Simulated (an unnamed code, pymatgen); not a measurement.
# Simulating diffraction from FeNiBr6

Aim: the powder lines of FeNiBr6, from the structure by a short script. The structure is made up (other elements in a known structure type) and was relaxed with DFT (PBE) in that symmetry; it need not be stable.

Library: pymatgen 2026.9.24; kinematic powder X-ray diffraction, neutral independent atoms without anomalous dispersion, Lorentz-polarisation factor of an unpolarised beam without monochromator. For the neutron runs: kinematic powder neutron diffraction, constant wavelength, bound coherent scattering lengths of natural elements, Lorentz factor 1/(sin² θ cos θ), nuclear scattering alone.

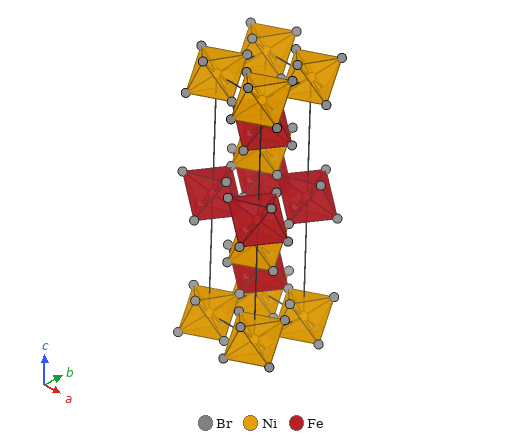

The cell (bromine grey, nickel yellow, iron red).

## Run 1: Cu Kα1 X-rays, λ = 1.54056 Å

Contents of sample.cif:

```cif
data_sample
_cell_length_a 6.42109
_cell_length_b 6.42109
_cell_length_c 17.03839
_cell_angle_alpha 90.0000
_cell_angle_beta 90.0000
_cell_angle_gamma 120.0000
_space_group_name_H-M_alt 'R-3'
_space_group_IT_number 148
loop_
_space_group_symop_operation_xyz
  'x,y,z'
  '-x,-y,-z'
  '-y,x-y,z'
  'y,-x+y,-z'
  '-x+y,-x,z'
  'x-y,x,-z'
  'x+333333/1000000,y+666667/1000000,z+666667/1000000'
  '-x+333333/1000000,-y+666667/1000000,-z+666667/1000000'
  '-y+333333/1000000,x-y+666667/1000000,z+666667/1000000'
  'y+333333/1000000,-x+y+666667/1000000,-z+666667/1000000'
  '-x+y+333333/1000000,-x+666667/1000000,z+666667/1000000'
  'x-y+333333/1000000,x+666667/1000000,-z+666667/1000000'
  'x+666667/1000000,y+333333/1000000,z+333333/1000000'
  '-x+666667/1000000,-y+333333/1000000,-z+333333/1000000'
  '-y+666667/1000000,x-y+333333/1000000,z+333333/1000000'
  'y+666667/1000000,-x+y+333333/1000000,-z+333333/1000000'
  '-x+y+666667/1000000,-x+333333/1000000,z+333333/1000000'
  'x-y+666667/1000000,x+333333/1000000,-z+333333/1000000'
loop_
_atom_site_label
_atom_site_type_symbol
_atom_site_fract_x
_atom_site_fract_y
_atom_site_fract_z
_atom_site_occupancy
  Br1 Br 0.35898 0.00544 0.25063 1
  Ni1 Ni 0.000000 0.000000 0.000000 1
  Fe1 Fe 0.333333 0.666667 0.166667 1
```

run.py:

```python
from pymatgen.analysis.diffraction.xrd import XRDCalculator
from pymatgen.io.cif import CifParser

s = CifParser("sample.cif", occupancy_tolerance=1.01).parse_structures(primitive=False)[0]
print(s.composition.formula, "|", len(s), "sites | density %.3f g/cm^3" % s.density)
calc = XRDCalculator(wavelength="CuKa1")
pat = calc.get_pattern(s, two_theta_range=(2, 40))
from math import pi
print("  2theta        Q        d        I  hkl")
for tt, d, i, hkls in zip(pat.x, pat.d_hkls, pat.y, pat.hkls):
    if i >= 0.1:
        print(f"{tt:8.3f} {2 * pi / d:8.4f} {d:8.4f} {i:8.2f}  " + " ".join("(" + " ".join(map(str, h["hkl"])) + ")x%d" % h["multiplicity"] for h in hkls))
```

```console
$ python run.py
```

```text
Fe3 Ni3 Br18 | 24 sites | density 4.864 g/cm^3
  2theta        Q        d        I  hkl
  16.757   1.1886   5.2864     0.31  (1 0 -1 1)x12
  19.043   1.3493   4.6566    28.93  (1 0 -1 2)x12
  26.334   1.8581   3.3815     3.56  (1 0 -1 4)x12
  27.764   1.9570   3.2105     5.68  (2 -1 -1 0)x6
  31.477   2.2126   2.8397    13.51  (0 0 0 6)x2
  31.996   2.2481   2.7949   100.00  (2 -1 -1 3)x12
  33.886   2.3771   2.6432     0.35  (2 0 -2 2)x12
  38.639   2.6986   2.3283     7.60  (2 0 -2 4)x12
```

It took 1.7 s on 4 threads of Arm Neoverse V1, on a shared host, peak memory 0.16 GiB.

8 lines are printed; the strongest is 113 at 32.00° (d = 2.795 Å).

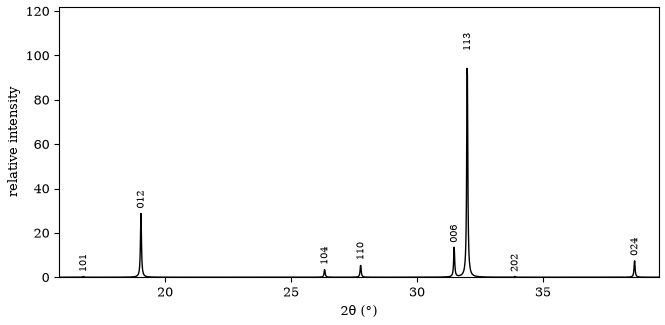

## Run 2: neutrons of λ = 2.52 Å

Changes to run.py:

```diff
@@ -1 +1 @@
-from pymatgen.analysis.diffraction.xrd import XRDCalculator
+from pymatgen.analysis.diffraction.neutron import NDCalculator
@@ -6,2 +6,2 @@
-calc = XRDCalculator(wavelength="CuKa1")
-pat = calc.get_pattern(s, two_theta_range=(2, 40))
+calc = NDCalculator(wavelength=2.52, debye_waller_factors={"Br": 0.46, "Ni": 0.42, "Fe": 0.54})
+pat = calc.get_pattern(s, two_theta_range=(0, 60))
```

```console
$ python run.py
```

```text
Fe3 Ni3 Br18 | 24 sites | density 4.864 g/cm^3
  2theta        Q        d        I  hkl
  27.578   1.1886   5.2864     0.37  (1 0 -1 1)x12
  31.398   1.3493   4.6566    58.15  (1 0 -1 2)x12
  43.754   1.8581   3.3815    16.24  (1 0 -1 4)x12
  52.681   2.2126   2.8397     6.35  (0 0 0 6)x2
  53.593   2.2481   2.7949   100.00  (2 -1 -1 3)x12
  56.939   2.3771   2.6432     5.94  (2 0 -2 2)x12
```

Run time: 1.6 s on 4 threads of Arm Neoverse V1 (shared host), peak memory 0.16 GiB.

6 lines are printed; the strongest is 113 at 53.59° (d = 2.795 Å).

## Run 3: Cu Kα1 X-rays, λ = 1.54056 Å

Contents of run.py:

```python
from pymatgen.analysis.diffraction.xrd import XRDCalculator
from pymatgen.core import Lattice, Structure

s = Structure.from_spacegroup(
    "R-3", Lattice.hexagonal(6.42109, 17.03839),
    ["Br", "Ni", "Fe"],
    [[0.35898, 0.00544, 0.25063],
     [0, 0, 0],
     [1/3, 2/3, 0.16667]], tol=1e-3)
print(s.composition.formula, "|", len(s), "sites | density %.3f g/cm^3" % s.density)
calc = XRDCalculator(wavelength="CuKa1", debye_waller_factors={"Br": 0.54, "Ni": 0.41, "Fe": 0.48})
pat = calc.get_pattern(s, two_theta_range=(2, 40))
print("two_theta,d_spacing,intensity,reflections")
for tt, d, i, hkls in zip(pat.x, pat.d_hkls, pat.y, pat.hkls):
    if i < 1:
        continue
    print(f"{tt:.3f},{d:.4f},{i:.2f}," + " ".join("(" + " ".join(map(str, h["hkl"])) + ")x%d" % h["multiplicity"] for h in hkls))
```

```console
$ python run.py
```

```text
Fe3 Ni3 Br18 | 24 sites | density 4.864 g/cm^3
two_theta,d_spacing,intensity,reflections
19.043,4.6566,29.62,(1 0 -1 2)x12
26.334,3.3815,3.62,(1 0 -1 4)x12
27.764,3.2105,5.70,(2 -1 -1 0)x6
31.477,2.8397,13.50,(0 0 0 6)x2
31.996,2.7949,100.00,(2 -1 -1 3)x12
38.639,2.3283,7.52,(2 0 -2 4)x12
```

It took 1.6 s on 4 threads of Arm Neoverse V1 (shared host), peak memory 0.22 GiB.

6 lines are printed; the strongest is 113 at 32.00° (d = 2.795 Å).

**Reading.** The cell of run 1 is trigonal, R-3. All indices obey -h+k+l=3n, so the lattice is rhombohedrally centred (R). The space group sets no further condition on zones or rows. Absences alone leave R3, R-3, R32, R3m and R-3m; intensities must choose among them. pymatgen writes hexagonal indices with four numbers and prints one member of each family of equal d, which need not be the member that the centring allows; its multiplicities count absent members too.

[Logs are printed without paths, hosts, clocks, repeated set-up lines and the standing remarks that a program may print on its own settings, such as how far it seeks lower states.]

[A formula made up here can match a known compound.]
